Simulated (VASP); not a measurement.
# Optical-spectrum calculation, with input and output: KClO$_{2}$ (part 4 of 4)

The same run, continued: KClO$_{2}$ (8 atoms in the cell); Kohn-Sham DFT of a periodic cell, LAK, VASP PAW PBE potentials, gw, no spin polarisation (VASP 6.6.1); cutoff 600 eV, 6×6×4 k-mesh, fermi-dirac of 0.1 eV. The structure derives from an entry of the Crystallography Open Database.

Geometry of the input (Å; fractional positions):
```
3.0723  -3.1899  0.0000
3.0723  3.1899  0.0000
0.0000  0.0000  7.3755
K  0.0000  0.0000  0.5000
K  0.0000  0.0000  0.0000
Cl 0.4686  0.5314  0.7500
Cl 0.5314  0.4686  0.2500
O  0.8816  0.5310  0.2500
O  0.1184  0.4690  0.7500
O  0.5310  0.8816  0.7500
O  0.4690  0.1184  0.2500
```

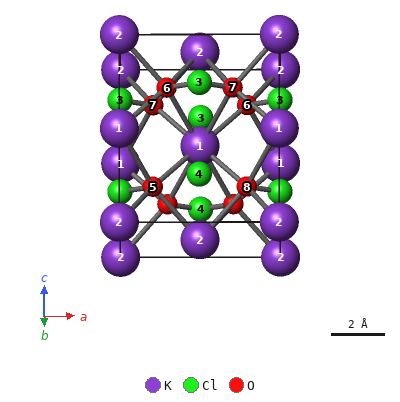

*The structure as given in the input (ball-and-stick view of the cell 2 times as large as that of the calculation, set on its symmetry axes, seen at an oblique angle; atoms are numbered from 1 in the order of the input).*

Parts of OUTCAR, continued:
```
    46.02359     0.84310     0.86024     0.87256     0.00000     0.00000     0.00000
    46.57149     0.84757     0.86431     0.87635     0.00000     0.00000     0.00000
    47.11939     0.85179     0.86813     0.87991     0.00000     0.00000     0.00000
    47.66729     0.85580     0.87176     0.88329     0.00000     0.00000     0.00000
    48.21519     0.85963     0.87523     0.88651     0.00000     0.00000     0.00000
    48.76309     0.86329     0.87853     0.88958     0.00000     0.00000     0.00000
    49.31099     0.86679     0.88169     0.89251     0.00000     0.00000     0.00000
    49.85889     0.87015     0.88472     0.89531     0.00000     0.00000     0.00000
    50.40679     0.87337     0.88763     0.89800     0.00000     0.00000     0.00000
    50.95469     0.87646     0.89042     0.90057     0.00000     0.00000     0.00000
    51.50259     0.87944     0.89309     0.90305     0.00000     0.00000     0.00000
    52.05049     0.88230     0.89567     0.90542     0.00000     0.00000     0.00000
    52.59839     0.88505     0.89815     0.90771     0.00000     0.00000     0.00000
    53.14629     0.88771     0.90053     0.90990     0.00000     0.00000     0.00000
    53.69419     0.89027     0.90283     0.91202     0.00000     0.00000     0.00000
    54.24209     0.89274     0.90504     0.91405     0.00000     0.00000     0.00000
```

CONTCAR:
```
KClO2
   1.00000000000000
     3.0722999999999998   -3.1899000000000002    0.0000000000000000
     3.0722999999999998    3.1899000000000002    0.0000000000000000
     0.0000000000000000    0.0000000000000000    7.3754999999999997
  K               Cl              O
     2     2     4
Direct
     0.0000000000000000    0.0000000000000000    0.5000000000000000
     0.0000000000000000    0.0000000000000000    0.0000000000000000
     0.4686099999999982    0.5313900000000018    0.7500000000000000
     0.5313900000000018    0.4686099999999982    0.2500000000000000
     0.8815999999999988    0.5309999999999988    0.2500000000000000
     0.1184000000000012    0.4690000000000012    0.7500000000000000
     0.5309999999999988    0.8815999999999988    0.7500000000000000
     0.4690000000000012    0.1184000000000012    0.2500000000000000

  0.00000000E+00  0.00000000E+00  0.00000000E+00
  0.00000000E+00  0.00000000E+00  0.00000000E+00
  0.00000000E+00  0.00000000E+00  0.00000000E+00
  0.00000000E+00  0.00000000E+00  0.00000000E+00
  0.00000000E+00  0.00000000E+00  0.00000000E+00
  0.00000000E+00  0.00000000E+00  0.00000000E+00
  0.00000000E+00  0.00000000E+00  0.00000000E+00
  0.00000000E+00  0.00000000E+00  0.00000000E+00
```

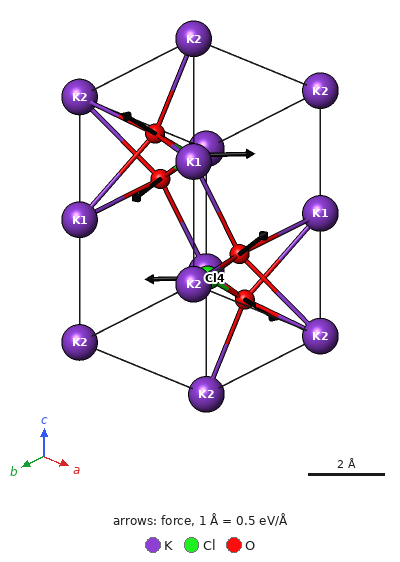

*Forces on the atoms as black arrows (ball-and-stick view of the cell of the calculation, seen at an oblique angle; atoms are numbered from 1 in the order of the input).*

The largest act on Cl3, Cl4 (0.84 eV/Å); all 4 O atoms (0.72 eV/Å). The geometry is not a stationary point of this energy.

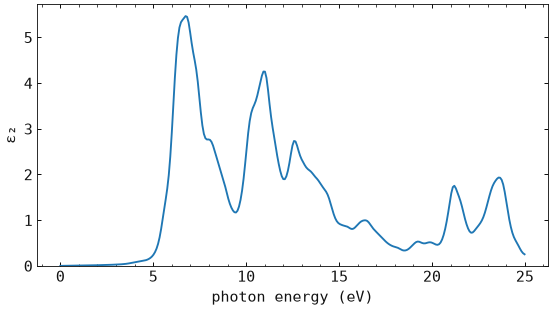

*Imaginary part of the dielectric function (first component that the program prints).*

The highest peak, 5.5, lies at 6.74 eV.

Results in brief:

```tsv
quantity	value
outcome	converged
space group (tolerance 0.01 Å)	Cmcm (63)
electrons treated	56
free energy	−24.3200 eV
Fermi energy of the self-consistent step	3.769 eV
gap on the k-point mesh	2.84 eV
pressure	0.34 GPa
largest force (length of the vector)	0.836 eV/Å
wall time	11 min
peak memory	0.82 GiB
```

Hardware: one MPI rank of Intel Xeon 6975P-C (Granite Rapids). The host was shared with other jobs.
